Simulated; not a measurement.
# Run report: C$_{3}$H$_{2}$F$_{4}$, geometry relaxation

C$_{3}$H$_{2}$F$_{4}$, computed with PBE0/def2-SVP, RKS.

The geometry comes from this level: PBE0-D4/def2-TZVP. Figures and captions count atoms from 1; the log counts them from 0 in places.

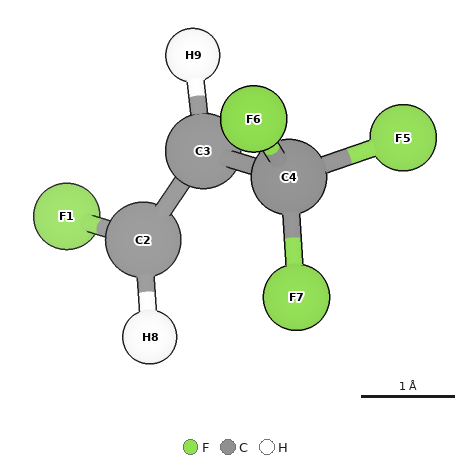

Fig. 1: The starting structure (ball-and-stick view, seen at a tilt; atoms are numbered from 1 in the order of the input). Bond lengths as drawn: C–C 1.32 to 1.49 Å, C–F 1.33 to 1.34 Å and C–H 1.08 Å.

Input:
```yaml
crystal:
  periodic: [false, false, false]
  atoms:
    - symbol: F
      position_ang: [0.590290, -2.058840, 1.419150]
    - symbol: C
      position_ang: [0.552520, -1.156780, 0.448730]
    - symbol: C
      position_ang: [-0.245360, -0.108770, 0.511630]
    - symbol: C
      position_ang: [-0.289000, 0.902920, -0.574830]
    - symbol: F
      position_ang: [-1.519290, 1.000270, -1.099280]
    - symbol: F
      position_ang: [0.030820, 2.122030, -0.117010]
    - symbol: F
      position_ang: [0.551000, 0.620850, -1.578300]
    - symbol: H
      position_ang: [1.230340, -1.380110, -0.366320]
    - symbol: H
      position_ang: [-0.901340, 0.058430, 1.356220]
basis:
  gaussian: {orbitals: def2-SVP}
hamiltonian: {xc: {name: PBE0}}
relax: {}
total_charge: 0
```

Run on 1 thread of Arm Neoverse V1, 24 GiB of memory available, shared host.

Launch command:
```bash
dft run input.yaml --threads 1 --pin off --max-ram 3480MiB --events-out events.jsonl --progress --plain --runs-dir runs
```

Log:
```
The last accepted step is kept in runs//last_step.txt (removed where the run ends without a failure and the disk answers)
Functional definition: PBE0
  name "PBE0"
  parameter a = 0.25
  parameter kappa = 0.804
  parameter beta = 0.06672455060314922
  exchange = (1 - a)*pbe_x(kappa = kappa, mu = beta*pi^2/3) + a*exact_x
  correlation = pbe_c(beta = beta)
1173 factors; integrals over basis functions are off by at most 2.4e-4 eV
mean field evaluation 1: about -13982.0998 eV, gradient 4.5e1 eV
mean field evaluation 2: about -13981.3688 eV, gradient 5.0e1 eV
mean field evaluation 4: about -13985.8127 eV, gradient 1.6e0 eV
mean field evaluation 8: about -13985.8808 eV, gradient 7.1e-2 eV
mean field evaluation 16: about -13985.8808 eV, gradient 1.8e-5 eV
mean field -13985.88080594 eV, -513.9716396477 hartree, gradient 1.8e-5 eV, S^2 0.000000; 0 other end points of the search recorded, 0 dependent functions left out
the calculation of the forces begins
reference -13985.88082191 eV, -513.9716402348 hartree; 28, 28 occupied and 80, 80 virtual orbitals, 1173 factors
relax step   1: F+E_penalty+E_count = -13985.88080594 eV  Δ(F+E_penalty+E_count) = +0.000e0 eV  max|allowed force component| = 5.977e-1 eV/Å  Δτ_max = 0.0000 Å  (27 SCF iters, accepted)
these checks for a lower state are left out or cut short: starts, cluster_reference, orbital_swaps, neighbouring_geometries, increment
1173 factors; integrals over basis functions are off by at most 2.4e-4 eV
mean field -13985.88880868 eV, -513.9719337431 hartree, gradient 7.6e-6 eV, S^2 0.000000; 0 other end points of the search recorded, 0 dependent functions left out
the calculation of the forces begins
reference -13985.88882470 eV, -513.9719343319 hartree; 28, 28 occupied and 80, 80 virtual orbitals, 1173 factors
relax step   2: F+E_penalty+E_count = -13985.88880868 eV  Δ(F+E_penalty+E_count) = -8.003e-3 eV  max|allowed force component| = 2.411e-1 eV/Å  Δτ_max = 0.0090 Å  (32 SCF iters, accepted)
these checks for a lower state are left out or cut short: starts, cluster_reference, orbital_swaps, neighbouring_geometries, increment
1173 factors; integrals over basis functions are off by at most 2.5e-4 eV
mean field -13985.88992458 eV, -513.9719747516 hartree, gradient 7.6e-6 eV, S^2 0.000000; 0 other end points of the search recorded, 0 dependent functions left out
the calculation of the forces begins
reference -13985.88994063 eV, -513.9719753414 hartree; 28, 28 occupied and 80, 80 virtual orbitals, 1173 factors
relax step   3: F+E_penalty+E_count = -13985.88992458 eV  Δ(F+E_penalty+E_count) = -1.116e-3 eV  max|allowed force component| = 3.623e-2 eV/Å  Δτ_max = 0.0041 Å  (32 SCF iters, accepted)
these checks for a lower state are left out or cut short: starts, cluster_reference, orbital_swaps, neighbouring_geometries, increment
1173 factors; integrals over basis functions are off by at most 2.5e-4 eV
mean field evaluation 32: about -13985.8900 eV, gradient 1.4e-1 eV
mean field -13985.89000424 eV, -513.9719776789 hartree, gradient 6.1e-6 eV, S^2 0.000000; 0 other end points of the search recorded, 0 dependent functions left out
the calculation of the forces begins
reference -13985.89002029 eV, -513.9719782688 hartree; 28, 28 occupied and 80, 80 virtual orbitals, 1173 factors
relax step   4: F+E_penalty+E_count = -13985.89000424 eV  Δ(F+E_penalty+E_count) = -7.966e-5 eV  max|allowed force component| = 9.323e-3 eV/Å  Δτ_max = 0.0028 Å  (24 SCF iters, accepted)
```

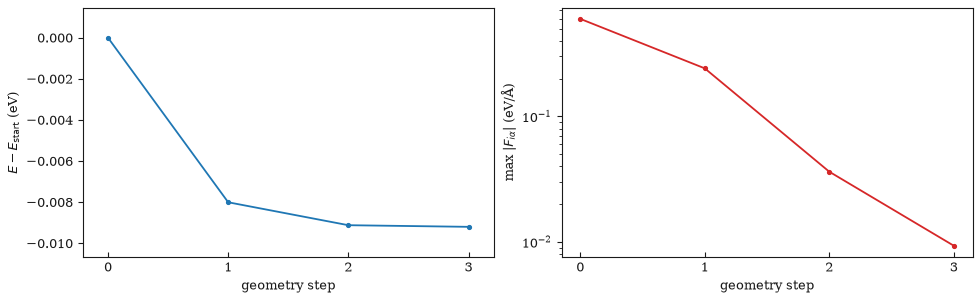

Fig. 2: Progress of the relaxation, step by step (the first geometry is step 0 here and step 1 in the log). The energy falls by 0.009 eV in 3 geometry steps. The largest force component goes from 0.6 to 0.0093 eV/Å. H9 moves most after the best rigid fit: 0.013 Å. Largest moves by element: H 0.013 Å, C 0.008 Å, F 0.008 Å. Among the contacts that change: C2–H8 1.083 → 1.094 Å, C2–C3 1.319 → 1.329 Å, F1–C2 1.325 → 1.319 Å, C4–F5 1.341 → 1.337 Å. (Atoms are counted from 1 in the order of the input.)

```
1173 factors; integrals over basis functions are off by at most 2.5e-4 eV
mean field -13985.89000424 eV, -513.9719776789 hartree, gradient 6.1e-6 eV, S^2 0.000000; 1 other end points of the search recorded, 0 dependent functions left out
the calculation of the forces begins
reference -13985.89002029 eV, -513.9719782688 hartree; 28, 28 occupied and 80, 80 virtual orbitals, 1173 factors
Total energy: -13985.89002029 eV, -513.9719782688 hartree
Atom 0 at     0.595487    -2.063629     1.416455 Å, force     0.000596     0.000989    -0.002246 eV/Å
Atom 1 at     0.553365    -1.162684     0.454117 Å, force    -0.002542    -0.002914     0.008078 eV/Å
Atom 2 at    -0.248574    -0.105061     0.512392 Å, force     0.003418    -0.001401    -0.003957 eV/Å
Atom 3 at    -0.291424     0.908376    -0.577267 Å, force     0.000109    -0.005305     0.005850 eV/Å
Atom 4 at    -1.516967     1.003521    -1.102637 Å, force    -0.001555     0.000430    -0.001512 eV/Å
Atom 5 at     0.030576     2.123317    -0.122020 Å, force     0.000767     0.002073    -0.000050 eV/Å
Atom 6 at     0.551742     0.615605    -1.573579 Å, force     0.002342    -0.000743    -0.002876 eV/Å
Atom 7 at     1.234936    -1.379907    -0.373675 Å, force    -0.007519     0.009323     0.000937 eV/Å
Atom 8 at    -0.909161     0.060462     1.366204 Å, force     0.004385    -0.002454    -0.004224 eV/Å
Dipole moment:     0.077796    -0.203227     0.109280 e Å
```

Trajectory as extended XYZ (Å, eV, eV/Å), 4 frames, from step=1 to step=4:
```
9
Properties=species:S:1:pos:R:3:forces:R:3 step=1 energy=-13985.88081
F     0.5903   -2.0588    1.4191    0.0231   0.1218  -0.1756
C     0.5525   -1.1568    0.4487    0.0965  -0.5977   0.5302
C    -0.2454   -0.1088    0.5116   -0.1109   0.4136  -0.2972
C    -0.2890    0.9029   -0.5748   -0.1030   0.2964  -0.1764
F    -1.5193    1.0003   -1.0993    0.1357  -0.0314   0.0733
F     0.0308    2.1220   -0.1170   -0.0299  -0.1511  -0.0315
F     0.5510    0.6209   -1.5783   -0.0354  -0.0353   0.0961
H     1.2303   -1.3801   -0.3663    0.2241  -0.0486  -0.2982
H    -0.9013    0.0584    1.3562   -0.2003   0.0324   0.2793
9
Properties=species:S:1:pos:R:3:forces:R:3 step=2 energy=-13985.88881
F     0.5932   -2.0620    1.4181    0.0081   0.0771  -0.1008
C     0.5541   -1.1608    0.4509   -0.0045  -0.2048   0.2411
C    -0.2474   -0.1059    0.5115    0.0006   0.0852  -0.0983
C    -0.2908    0.9068   -0.5763   -0.0502   0.1227  -0.0611
F    -1.5190    1.0023   -1.1009    0.0733  -0.0045   0.0325
F     0.0304    2.1235   -0.1191   -0.0208  -0.0725  -0.0271
F     0.5509    0.6182   -1.5752   -0.0099  -0.0079   0.0246
H     1.2361   -1.3839   -0.3710    0.0471   0.0125  -0.0886
H    -0.9074    0.0618    1.3619   -0.0437  -0.0077   0.0777
9
Properties=species:S:1:pos:R:3:forces:R:3 step=3 energy=-13985.88992
F     0.5948   -2.0628    1.4166    0.0035  -0.0007  -0.0046
C     0.5538   -1.1625    0.4533   -0.0061  -0.0234   0.0362
C    -0.2483   -0.1051    0.5121    0.0070   0.0074  -0.0196
C    -0.2914    0.9083   -0.5772   -0.0112   0.0101   0.0061
F    -1.5174    1.0034   -1.1020    0.0049   0.0009  -0.0005
F     0.0303    2.1233   -0.1213   -0.0005  -0.0031  -0.0039
F     0.5513    0.6166   -1.5739    0.0059  -0.0036  -0.0052
H     1.2362   -1.3823   -0.3731   -0.0119   0.0217  -0.0059
H    -0.9092    0.0611    1.3655    0.0084  -0.0092  -0.0027
9
Properties=species:S:1:pos:R:3:forces:R:3 step=4 energy=-13985.89000
F     0.5955   -2.0636    1.4165    0.0006   0.0010  -0.0022
C     0.5534   -1.1627    0.4541   -0.0025  -0.0029   0.0081
C    -0.2486   -0.1051    0.5124    0.0034  -0.0014  -0.0040
C    -0.2914    0.9084   -0.5773    0.0001  -0.0053   0.0059
F    -1.5170    1.0035   -1.1026   -0.0016   0.0004  -0.0015
F     0.0306    2.1233   -0.1220    0.0008   0.0021  -0.0001
F     0.5517    0.6156   -1.5736    0.0023  -0.0007  -0.0029
H     1.2349   -1.3799   -0.3737   -0.0075   0.0093   0.0009
H    -0.9092    0.0605    1.3662    0.0044  -0.0025  -0.0042
```

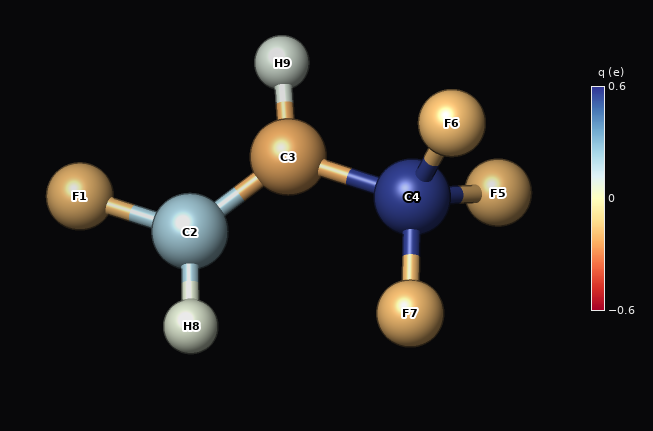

Fig. 3: Mulliken charges, as the colour of each atom (ball-and-stick view, seen at a tilt; atoms are numbered from 1 in the order of the input). By element: F −0.18, C −0.21 to +0.57 and H +0.07 to +0.09 e.

Key numbers:

| quantity | value |
| --- | --- |
| outcome | converged |
| total energy | −513.971978 hartree |
| basis functions | 108 |
| largest force | 0.012 eV/Å |
| SCF solution under orbital rotations | stable |
| dipole moment | 1.17 D |
| wall time | 25 s |
| peak memory | 0.24 GiB |
